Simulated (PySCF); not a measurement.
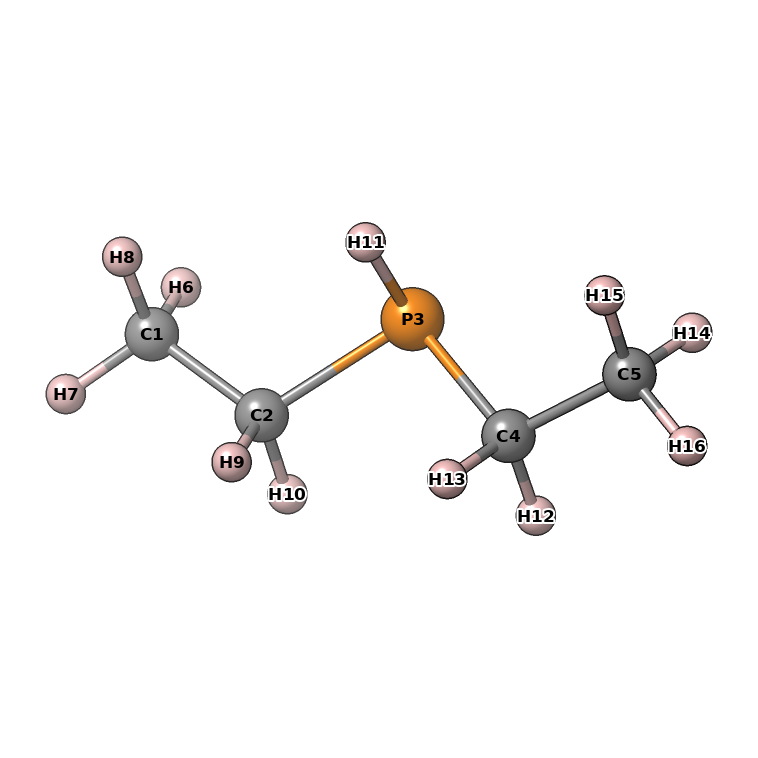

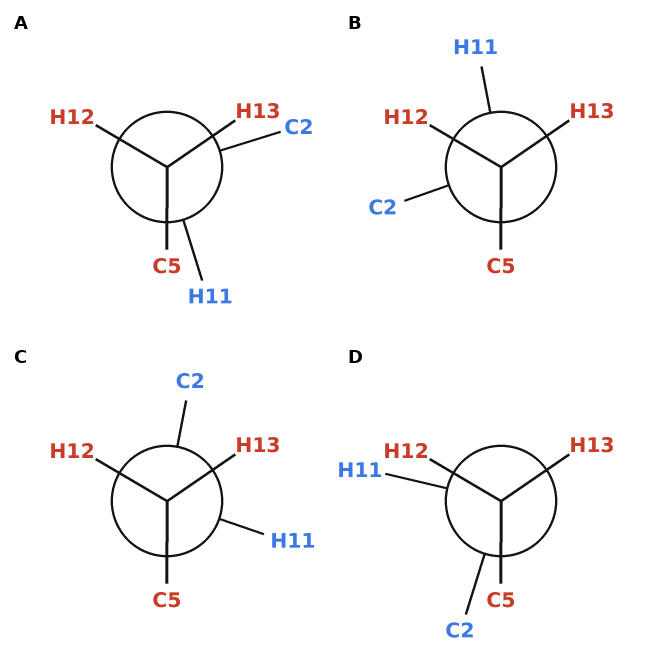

Depth is shown by fading: the farther an atom, the more it takes the colour of the background. Bonds that would overlap in a projection are set slightly apart. The computed structure is the end point of a PBE0-D3(BJ)/def2-SVP optimisation. No frequency run is at hand to confirm it as a minimum.

### Which Newman projection shows the view along C4–P3, with C4 in front?

C. The torsion angle C5–C4–P3–C2 is −169°, antiperiplanar (anti).

The PBE0-D3(BJ)/def2-SVP geometry optimisation behind this (16 atoms in its input) took 31 s of wall time on one thread of Arm Neoverse V1, with a peak memory of 0.54 GiB. The host was shared with other jobs, which can slow a run.
